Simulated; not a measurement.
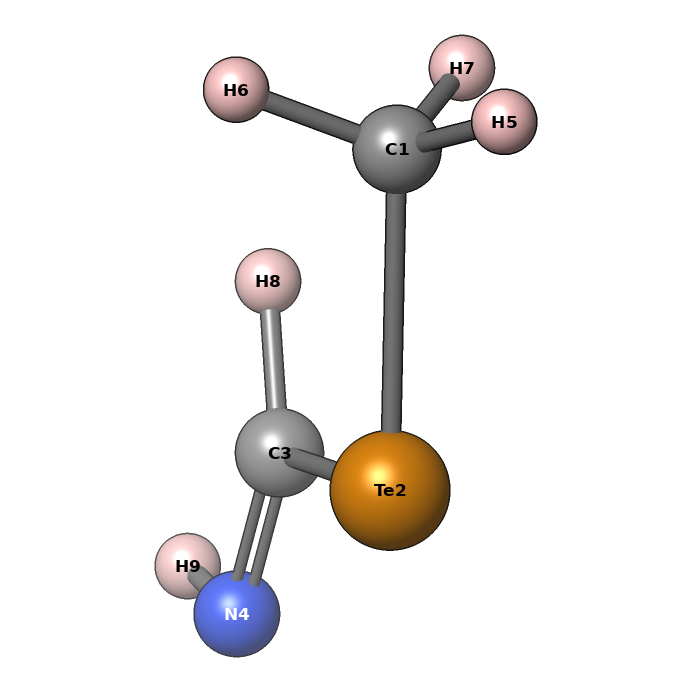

C3 lies behind Te2. The molecule seen a little off the Te2–C3 bond, Te2 in front. Distant atoms are faded towards the background colour. The computed structure is the end point of a PBE-D4/def2-SVP optimisation. No frequency run is at hand to confirm it as a minimum.

> What is the torsion angle C1–Te2–C3–N4? The sign is positive where the front bond must turn clockwise to cover the back bond.

−177°, antiperiplanar (anti).

Timing: the calculation behind this (9 atoms in its input) took 13 s on 4 threads of Arm Neoverse V2. The host was shared with other jobs. The program was a development build.
